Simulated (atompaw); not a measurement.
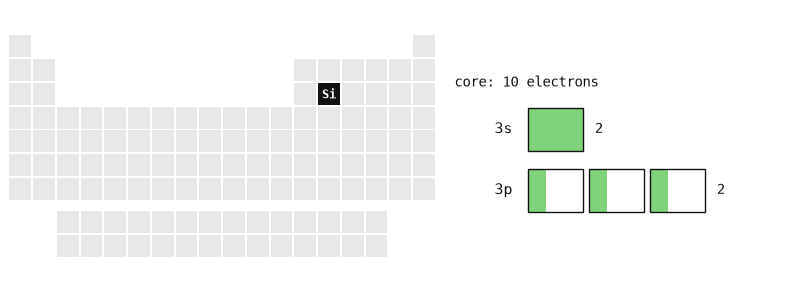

*Left, the place of silicon in the periodic table; right, the valence shells of the reference configuration: a box for each of the 2l + 1 orbitals, shaded by the share of the shell that is filled, with the electron count at the right.*

## Pseudopotential generation, with input and output: Si

Silicon (Si, Z = 14), core [Ne], reference valence 3s2 3p2, valence charge 4. Level asked for: PAW (atompaw) potential, LDA (PW92), scalar-relativistic, made with atompaw 4.2.0.5.

## Input file
```
Si 14
LDA-PW scalarrelativistic loggrid 1500 logderivrange -3 5 201
3 3 0 0 0 0
3 1 2
0 0 0
c
c
v
c
v
2
2.25 1.90 1.65 1.35
y
0.05
n
y
4.4
n
y
-0.05
y
2.6
n
custom rrkj vanderbiltortho besselshape
3 -0.5 troulliermartins
1.30
1.30
2.25
2.25
2.25
1.70
```

The lines that ask for output files, and the closing END, are left off the end of the input.

Launched with:
```bash
atompaw < Si.input > Si.log
```

## Log
```
 Completed calculations for Si (AE)

 Exchange-correlation type: LDA, Perdew-Wang correlation

 Radial integration grid is logarithmic
 r0 =   5.6515946E-04 h =   7.9122324E-03   n =      1500 rmax =   8.0000000E+01

 Scalar relativistic calculation

 AEatom converged in  30 iterations
   nz     =  14.00
   delta  =       8.956445091178E-17

 All Electron Orbital energies:
  n  l      occupancy      energy
  1  0      2.0000000E+00 -1.3071456E+02
  2  0      2.0000000E+00 -1.0197469E+01
  3  0      2.0000000E+00 -7.9959923E-01
  2  1      6.0000000E+00 -7.0271373E+00
  3  1      2.0000000E+00 -3.0596183E-01

 Total energy
   Total                    :     -577.64316015615793

 ---
 Completed calculations for Si (SC)

 Exchange-correlation type: LDA, Perdew-Wang correlation

 Radial integration grid is logarithmic
 r0 =   5.6515946E-04 h =   7.9122324E-03   n =      1500 rmax =   8.0000000E+01

 Scalar relativistic calculation

 SCatom converged in   1 iterations
   nz     =  14.00
   delta  =       7.072691216602E-17

 Valence Electron Orbital energies:
  n  l      occupancy      energy
   3  0      2.0000000E+00 -7.9959923E-01
   3  1      2.0000000E+00 -3.0596183E-01

 Total energy
   Total                    :     -577.64316015563645
   Valence                  :      -44.20957245951066

 PAW parameters:
       lmax =            2
         rc =    2.2554879937878347
        irc =         1049
   rc_shape =    1.9101163967929535
    rc_vloc =    1.6564863621033166
    rc_core =    1.3590939610589852
   Vloc: Norm-conserving Troullier-Martins with l= 3;e=  -5.0000E-01
   Projector type: RRKJ pseudization + Vanderbilt ortho.
   Bessel compensation charge shape zeroed at   1.9101E+00

 Number of basis functions     6
 No.   n  nodes  l      Energy         Cp coeff         Occ
  1    3    2    0   -0.7995992E+00 -0.2393783E+00  0.2000000E+01
  2  999    3    0    0.5000000E-01  0.1682778E+00  0.0000000E+00
  3    3    1    1   -0.3059618E+00  0.2453605E+02  0.2000000E+01
  4  999    2    1    0.4400000E+01  0.1779671E+01  0.0000000E+00
  5  999    0    2   -0.5000000E-01 -0.3778387E+02  0.0000000E+00
  6  999    1    2    0.2600000E+01 -0.1575040E-01  0.0000000E+00

 Eigenvalues of overlap operator (in the basis of projectors):
    1       -4.23548194E-02
    2        1.39242739E-02
    3        5.39327899E-01
    4        3.19288254E+00
    5        5.73866200E+00
    6        9.57295255E+01

The overlap operator has at least one negative eigenvalue!
It might be not positive definite...
Program is stopping.
This probably means that your projectors are too similar
or that your PAW basis is incomplete.
Advice: try to change your input parameters (f.i. : reference energies).
```

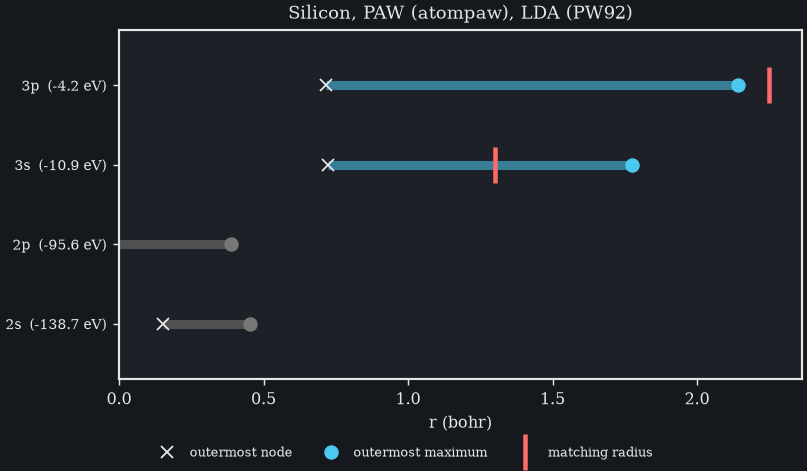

*Outer shells of the all-electron reference atom: each bar runs from the outermost node (or the nucleus) to the outermost maximum of u(r); the tick is the radius chosen for the pseudo-wave. Shells without a tick have no pseudo-wave of their own. Levels, nodes and maxima are from ld1.x, scalar-relativistic.*

- Radii against the shells: 3s: 1.30 bohr, between node and maximum; 3p: 2.25 bohr, outside the maximum.

## Outcome

| quantity | value |
| --- | --- |
| outcome | ended with an error |
| hardware | 1 CPU thread, shared host |
| wall time | 1.3 s |

## What went wrong

The generator stopped with the message “atompaw: The overlap operator has at least one negative eigenvalue!”. In words: the overlap operator built from these waves and projectors is not positive definite.
